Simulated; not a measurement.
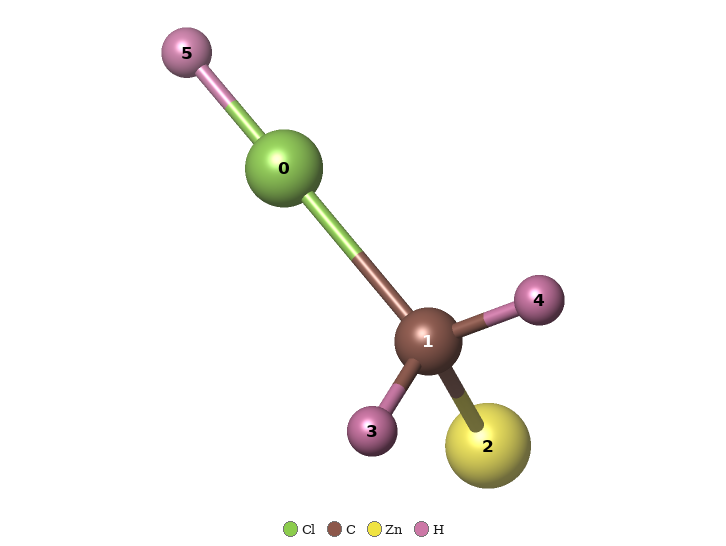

The structure as it stands in the input. Atoms are numbered from 0, in the order of the input.

The calculation was set up as follows.

```yaml
crystal:
  periodic: [false, false, false]
  atoms:
    - {symbol: Cl, position_ang: [0.119466, 0.882963, 0.930123]}
    - {symbol: C, position_ang: [-0.230558, -0.327676, -0.564688]}
    - {symbol: Zn, position_ang: [0.952383, -1.677864, -0.377692]}
    - {symbol: H, position_ang: [-0.056789, 0.104494, -1.549614]}
    - {symbol: H, position_ang: [-1.221994, -0.779439, -0.560801]}
    - {symbol: H, position_ang: [0.394823, 1.674792, 1.962637]}
basis:
  gaussian: {orbitals: def2-SVP}
hamiltonian: {xc: pbe, dispersion: d4}
relax: {f_tol: 0.03, max_steps: 250}
```

Command:

```sh
dft run in.yaml --threads 2 --pin off --events-out ev --progress --plain --max-ram 4352MiB
```

Output (its end):

```
mean field -61998.97383078 eV, -2278.4202638675 hartree, gradient 2.4e-5 eV, S^2 0.000000; 2 other end points of the search recorded, 0 dependent functions left out
the calculation of the forces begins
reference -61998.97387397 eV, -2278.4202654545 hartree; 28, 28 occupied and 50, 50 virtual orbitals, 885 factors
Total energy: -61999.07885281 eV, -2278.4241233559 hartree
Atom 0 at     0.265334     1.285355     1.461857 Å, force    -0.002127    -0.002530    -0.004818 eV/Å
Atom 1 at    -0.148792    -0.557336    -0.673626 Å, force     0.023373    -0.008227     0.020219 eV/Å
Atom 2 at     0.867644    -2.182373    -0.928617 Å, force    -0.000612     0.004126     0.002969 eV/Å
Atom 3 at    -0.046830    -0.029987    -1.663492 Å, force    -0.005940     0.007067    -0.015022 eV/Å
Atom 4 at    -1.216022    -0.916979    -0.671344 Å, force    -0.016536    -0.000976    -0.006033 eV/Å
Atom 5 at     0.235997     2.278592     2.315187 Å, force     0.001843     0.000539     0.002685 eV/Å
Dipole moment:     0.214893    -0.343019    -0.053438 e Å
```

The run behind this (6 atoms in its input) took 14 s of wall time on 2 threads of Arm Neoverse V2. The host was shared, and the program was a development build.
